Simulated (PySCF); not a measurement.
## Atomic calculation for Si³⁺

Si³⁺, configuration 1s2 2s2 2p6 3s1, multiplicity 2. Computed at this level: unrestricted M06-2X, aug-cc-pwCVQZ, non-relativistic, point nucleus (PySCF).

## Input
```python
from pyscf import gto, scf, dft, mp, cc
import basis_set_exchange as bse
mol = gto.M(atom="Si 0 0 0", charge=3, spin=1, symmetry="D2h",
            basis=gto.basis.parse(bse.get_basis("aug-cc-pwCVQZ", elements=["Si"], fmt="nwchem")))
mf = dft.UKS(mol, xc="M062X")
mf.irrep_nelec = {'Ag': (3, 2), 'B1u': (1, 1), 'B2u': (1, 1), 'B3u': (1, 1)}
mf.kernel()
```

The script is an equivalent of what the driver set up; the driver started from orbitals of its own, so the log can be shorter than this script's would be, and it computed the properties (radii, ⟨L²⟩, response) afterwards. It held the occupations shell by shell, which the script's counts by irreducible representation don't always enforce.

Hardware: 1 CPU thread, shared host.

## Log (extracts)
```
damping factor = 0
level_shift factor = 0
DIIS = <class 'pyscf.scf.diis.CDIIS'>
diis_start_cycle = 1
diis_space = 10
diis_damp = 0
SCF conv_tol = 1e-09
SCF conv_tol_grad = None
number electrons alpha = 6  beta = 5
XC functionals = M062X
    Y. Zhao and D. G. Truhlar.,  Theor. Chem. Acc. 120, 215 (2008)
    Y. Zhao and D. G. Truhlar.,  Theor. Chem. Acc. 120, 215 (2008)
cycle= 1 E= -287.236547761469  delta_E= -0.00581  |g|= 0.0255  |ddm|= 1.75
cycle= 2 E= -287.2365860786  delta_E= -3.83e-05  |g|= 0.00206  |ddm|= 0.257
cycle= 3 E= -287.236586905577  delta_E= -8.27e-07  |g|= 0.000307  |ddm|= 0.0309
cycle= 4 E= -287.236586923093  delta_E= -1.75e-08  |g|= 0.000104  |ddm|= 0.005
cycle= 5 E= -287.236586924426  delta_E= -1.33e-09  |g|= 6.97e-06  |ddm|= 0.000859
cycle= 6 E= -287.236586924431  delta_E= -4.77e-12  |g|= 5.86e-07  |ddm|= 7.49e-05
converged SCF energy = -287.236586924431  <S^2> = 0.75004612  2S+1 = 2.0000461
```

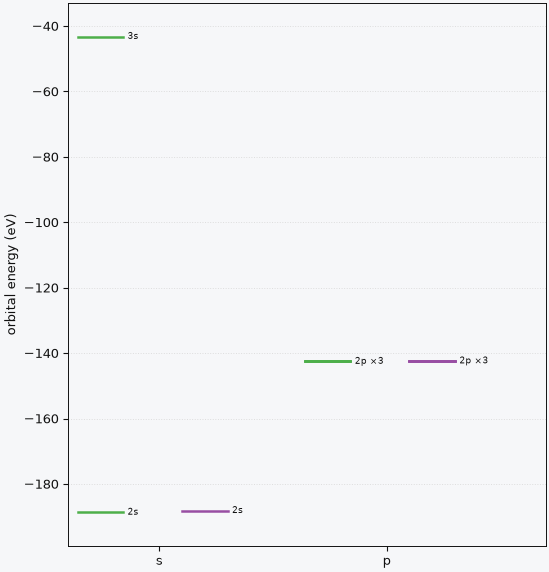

Orbital energies of the mean field, from the top down to −188.7 eV, by angular momentum, α spin at the left of each column and β at the right; ×n counts the orbitals under one label. The highest filled orbital is 3s α at −43.2 eV, the lowest empty one s β at −34.2 eV.

## Results in brief

| quantity | value |
| --- | --- |
| outcome | converged |
| total energy | −287.236587 hartree |
| kinetic energy | 286.851099 hartree |
| ⟨S²⟩ | 0.750 |
| SCF iterations | 6 |
| CPU time | 6.2 s (integrals apart) |
